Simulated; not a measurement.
## Electronic structure of C28H28MoN4O in real space

Input file:

```
crystal:
  periodic: [false, false, false]
  atoms:
    - {symbol: C, position_ang: [-2.668505, 4.991843, 0.019705]}
    - {symbol: C, position_ang: [-1.516745, 4.038369, 0.034212]}
    - {symbol: C, position_ang: [-0.163519, 4.316135, -0.051051]}
    - {symbol: C, position_ang: [0.513948, 5.641760, -0.189915]}
    - {symbol: C, position_ang: [0.526851, 3.039798, 0.016403]}
    - {symbol: C, position_ang: [1.910974, 2.877237, 0.006754]}
    - {symbol: C, position_ang: [2.592766, 1.652574, 0.044489]}
    - {symbol: N, position_ang: [1.995446, 0.404978, 0.099953]}
    - {symbol: C, position_ang: [3.030143, -0.514152, 0.053970]}
    - {symbol: C, position_ang: [2.877625, -1.907707, 0.015642]}
    - {symbol: C, position_ang: [1.666216, -2.596617, 0.018396]}
    - {symbol: N, position_ang: [0.424488, -1.995825, 0.136327]}
    - {symbol: C, position_ang: [-0.503528, -3.024683, 0.123368]}
    - {symbol: C, position_ang: [-1.892799, -2.863273, 0.097434]}
    - {symbol: C, position_ang: [-2.599801, -1.653698, 0.060117]}
    - {symbol: N, position_ang: [-2.012324, -0.405500, 0.138468]}
    - {symbol: C, position_ang: [-3.038858, 0.515628, 0.051667]}
    - {symbol: C, position_ang: [-2.856800, 1.904432, 0.089197]}
    - {symbol: C, position_ang: [-1.638610, 2.591286, 0.121180]}
    - {symbol: N, position_ang: [-0.383412, 2.003365, 0.131761]}
    - {symbol: C, position_ang: [-4.311320, -0.162116, -0.078976]}
    - {symbol: C, position_ang: [-5.637497, 0.521213, -0.185951]}
    - {symbol: C, position_ang: [-4.035655, -1.525142, -0.072686]}
    - {symbol: C, position_ang: [-4.992144, -2.671639, -0.161476]}
    - {symbol: C, position_ang: [0.170502, -4.310473, 0.030436]}
    - {symbol: C, position_ang: [-0.521422, -5.635776, 0.006633]}
    - {symbol: C, position_ang: [1.525561, -4.040450, -0.054811]}
    - {symbol: C, position_ang: [2.664992, -4.999363, -0.188720]}
    - {symbol: C, position_ang: [4.309690, 0.164139, -0.007721]}
    - {symbol: C, position_ang: [5.637179, -0.520455, -0.085733]}
    - {symbol: C, position_ang: [4.035178, 1.523560, -0.015514]}
    - {symbol: C, position_ang: [4.992773, 2.669351, -0.099617]}
    - {symbol: H, position_ang: [-2.328365, 6.041757, -0.064469]}
    - {symbol: H, position_ang: [-3.354248, 4.796376, -0.832073]}
    - {symbol: H, position_ang: [-3.276773, 4.911669, 0.945384]}
    - {symbol: H, position_ang: [1.232763, 5.823219, 0.637012]}
    - {symbol: H, position_ang: [1.091600, 5.708294, -1.136299]}
    - {symbol: H, position_ang: [-0.213698, 6.475742, -0.185478]}
    - {symbol: H, position_ang: [2.523907, 3.787718, -0.042736]}
    - {symbol: H, position_ang: [3.796771, -2.508027, -0.030583]}
    - {symbol: H, position_ang: [-2.491209, -3.783781, 0.043355]}
    - {symbol: H, position_ang: [-3.765135, 2.521414, 0.039503]}
    - {symbol: H, position_ang: [-6.471876, -0.206236, -0.201171]}
    - {symbol: H, position_ang: [-5.814692, 1.210109, 0.666776]}
    - {symbol: H, position_ang: [-5.712714, 1.131255, -1.111803]}
    - {symbol: H, position_ang: [-6.037671, -2.324053, -0.267561]}
    - {symbol: H, position_ang: [-4.770593, -3.326276, -1.030920]}
    - {symbol: H, position_ang: [-4.947049, -3.314340, 0.743401]}
    - {symbol: H, position_ang: [0.201056, -6.472955, -0.042903]}
    - {symbol: H, position_ang: [-1.199302, -5.730383, -0.868806]}
    - {symbol: H, position_ang: [-1.145332, -5.787660, 0.912533]}
    - {symbol: H, position_ang: [3.272329, -4.788778, -1.094288]}
    - {symbol: H, position_ang: [3.354658, -4.939494, 0.680498]}
    - {symbol: H, position_ang: [2.312793, -6.046385, -0.260498]}
    - {symbol: H, position_ang: [5.732948, -1.128257, -1.010718]}
    - {symbol: H, position_ang: [5.793732, -1.211144, 0.769396]}
    - {symbol: H, position_ang: [6.471774, 0.206615, -0.081298]}
    - {symbol: H, position_ang: [4.897095, 3.349180, 0.773399]}
    - {symbol: H, position_ang: [6.042951, 2.321532, -0.135164]}
    - {symbol: H, position_ang: [4.817458, 3.285927, -1.006626]}
    - {symbol: Mo, position_ang: [-0.022470, -0.005509, 0.722923]}
    - {symbol: O, position_ang: [-0.134998, -0.034126, 2.396371]}
basis:
  gaussian: {orbitals: def2-SVP, fitting: {mean_field: def2-universal-jkfit}, initial_orbitals: start.molden}
hamiltonian: {xc: pbe0, dispersion: d4}
scf: {omitted_lower_state_checks: [starts]}
output: {orbitals: {seedname: orbitals}}
```

Command:

```sh
dft run in.yaml --threads 2 --pin off --events-out ev --progress --plain --max-ram 22528MiB --backend cuda --devices 0, --max-vram 18GiB
```

Geometry: PBE-D4/def2-SVP; core potentials replace the inner electrons of Mo.

These are results of RKS PBE0-D4/def2-SVP, not measurements.

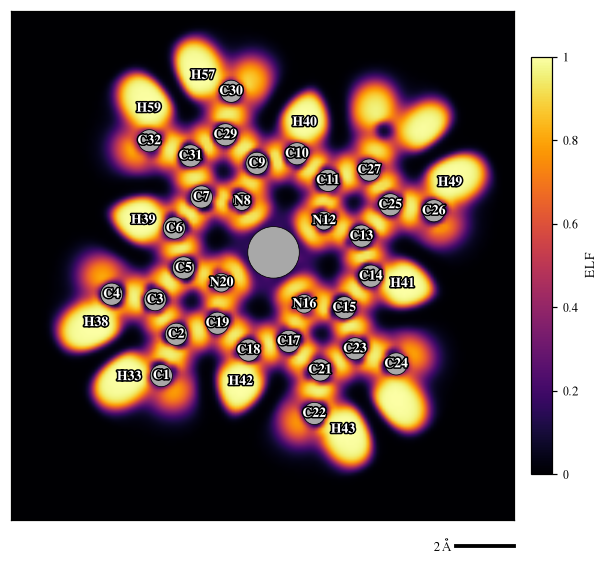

Figure 1. ELF on the plane of atoms C13, C14 and C15. Grey discs cover the atomic cores.

### Interpret the plot.

- Atoms in the plane: C, N and H.
- C–N (1.38 Å): the ELF peaks at about 0.95 between the atoms, as expected for localised, covalent bonding.
- C–C (1.38 Å): the ELF peaks at about 0.95 between the atoms; localised, covalent bonding.
- C–H (1.10 Å): the ELF climbs to about 1 towards the hydrogen, as it does in any bond to H: an ordinary covalent bond to hydrogen.
- C–C (1.45 Å): the ELF peaks at about 0.95 between the atoms (localised, covalent bonding).
- C–C (1.50 Å): the ELF peaks at about 0.95 between the atoms (a shared electron pair).

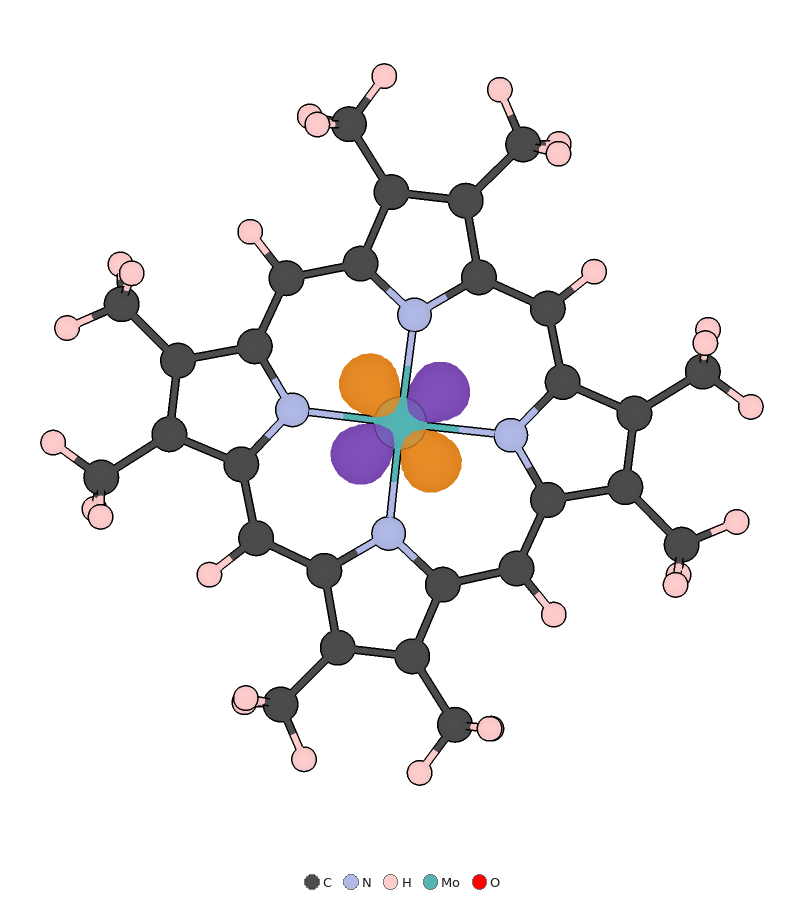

Figure 2. One frontier orbital at ±0.2 Å⁻³ᐟ² (orange and purple are the two phases), seen across its widest extent.

### Which orbital is it: HOMO or LUMO?

The HOMO, at −4.23 eV. Its weight (Hirshfeld) is mainly on Mo61 (about 75 %).

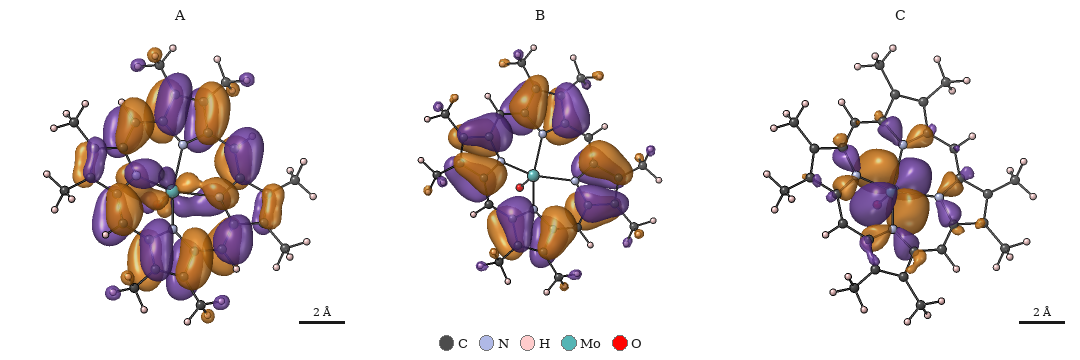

Figure 3. Three frontier orbitals at ±0.05 Å⁻³ᐟ² (orange and purple are the two phases), in no order.

### Order the three orbitals by energy and name them.

B is the HOMO−1 (−5.37 eV). No atom holds more than about 10 % of it (Hirshfeld); by element the shares are C 90 % and N 5 %. C is the HOMO (−4.23 eV). By Hirshfeld shares it lies mainly on Mo61 (about 75 %). A is the LUMO (−2.33 eV). No atom holds more than about 10 % of it (Hirshfeld); by element the shares are C 80 %, N 10 % and H 5 %.

### What is the HOMO–LUMO gap?

1.90 eV between the orbital energies.

Timing: the PBE0-D4/def2-SVP single point behind this (62 atoms in its input) took 4.3 s (wall time) on one NVIDIA H100 GPU, with 2 threads of AMD EPYC 7R13. The host and GPU were shared with other jobs. The program was a development build.
